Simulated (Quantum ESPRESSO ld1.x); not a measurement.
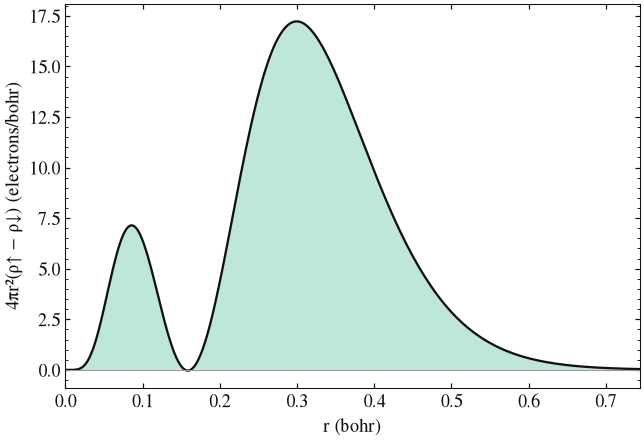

The U⁵²⁺ ion; electrons: [Kr] 4d4 (high spin). Theory: scalar-relativistic Kohn-Sham, LDA (Slater exchange, Perdew-Zunger correlation), spin-polarised, spherical densities, point nucleus (computed with Quantum ESPRESSO ld1.x 7.5).

The plot shows the radial spin density.

**Describe it and give its main numbers.**

The curve integrates to 4 unpaired electrons, held by 4d (+4). Its largest value, 17.2 electrons/bohr, lies near r = 0.30 bohr. Regions of the opposite sign are negligible.

The calculation behind this took 0.91 s (wall time) on one thread (processor not recorded).
